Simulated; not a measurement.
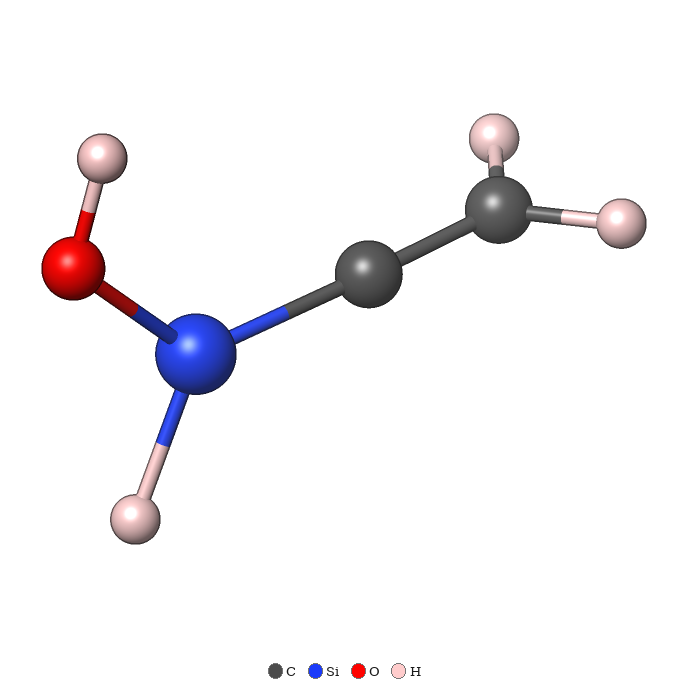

Computed geometry: PBE-D4/def2-SVP optimisation. No frequency run is at hand to confirm it as a minimum. Properties computed with RKS PBE-D4/def2-SVP.

### Estimate the dispersion correction.

−14.0 kJ/mol.

### Give the dipole moment at this level.

1.02 D.

Timing: the run behind this (8 atoms in its input) took 22 s (wall time) on 2 threads of Arm Neoverse V2. The host was shared, so the time is rough. The program was a development build.
